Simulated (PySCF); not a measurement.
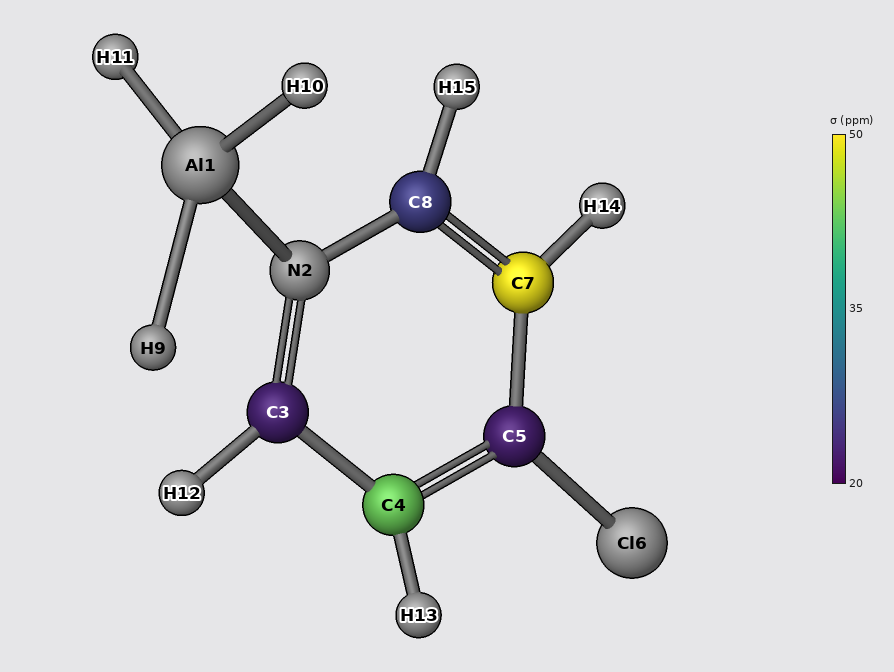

Atoms are coloured by their isotropic NMR shieldings (C only, the others grey). Geometry: a frame of a GFN2-xTB molecular-dynamics simulation, not a minimum. Method: GIAO PBE0/pcSseg-1 NMR shielding, non-relativistic, gas phase (PySCF 2.14.0).

> Which C atom is the most shielded (lowest chemical shift)?

C7 (49.4 ppm).

> Which C atom is the least shielded (highest chemical shift)?

C5 (22.7 ppm).

> How wide is the range of C shifts?

26.7 ppm.

Give the isotropic NMR shieldings of the C atoms atom by atom.

```
atom  σ (ppm)
  C3     22.9
  C4     43.3
  C5     22.7
  C7     49.4
  C8     25.7
```

The PBE0/pcSseg-1 NMR shielding run behind this (15 atoms in its input) took 70 s (wall time) on one thread (processor not recorded).
